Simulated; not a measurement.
Single-point calculation of SiF₄

System: SiF₄.
Method: BLYP/def2-SVP, RKS.

The geometry was optimised with wB97X-V/def2-SVP.

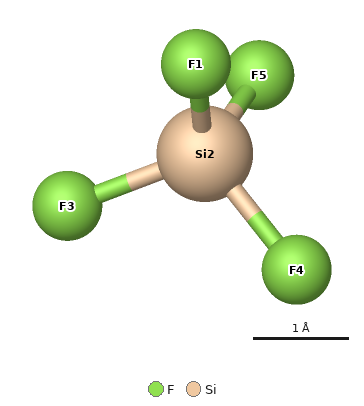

The structure as given in the input (ball-and-stick view, seen at a tilt; atoms are numbered from 1 in the order of the input).

**Input file**
```yaml
crystal:
  periodic: [false, false, false]
  atoms:
    - {symbol: F, position_ang: [0.145708, -0.805754, 1.361805]}
    - {symbol: Si, position_ang: [-0.000000, -0.000000, 0.000000]}
    - {symbol: F, position_ang: [-1.065360, 1.164388, 0.184906]}
    - {symbol: F, position_ang: [-0.485567, -0.984697, -1.148731]}
    - {symbol: F, position_ang: [1.405220, 0.626063, -0.397981]}
basis:
  gaussian:
    orbitals: def2-SVP
hamiltonian:
  xc: {name: BLYP}
```

Run on 1 thread of Arm Neoverse V2, 128 GiB of memory available, shared host.

Command:
```bash
dft run in.yaml --threads 1 --pin off --max-ram 3480MiB --events-out events.jsonl --progress --plain --runs-dir runs
```

**The program's output**
```
Functional definition: BLYP
  name "BLYP"
  parameter beta = 0.0042
  parameter a = 0.04918
  parameter b = 0.132
  parameter c = 0.2533
  parameter d = 0.349
  exchange = b88_x(beta = beta)
  correlation = lyp_c(a = a, b = b, c = c, d = d)
788 factors; their error is unknown
mean field evaluation 1: about -18734.0175 eV, gradient 6.2e1 eV
mean field evaluation 2: about -18719.9283 eV, gradient 1.2e2 eV
mean field evaluation 4: about -18739.6686 eV, gradient 8.4e-1 eV
mean field evaluation 8: about -18739.6116 eV, gradient 2.3e-2 eV
mean field -18739.61163945 eV, -688.6680255847 hartree, gradient 3.8e-5 eV, S^2 0.000000; 0 other end points of the search recorded, 0 dependent functions left out
reference -18739.61186923 eV, -688.6680340292 hartree; 25, 25 occupied and 49, 49 virtual orbitals, 788 factors
Total energy: -18739.61186923 eV, -688.6680340292 hartree
```

**Key numbers**

| quantity | value |
| --- | --- |
| outcome | converged |
| total energy | −688.668034 hartree |
| basis functions | 74 |
| SCF solution under orbital rotations | stable |
| wall time | 1.1 s |
| peak memory | 0.097 GiB |
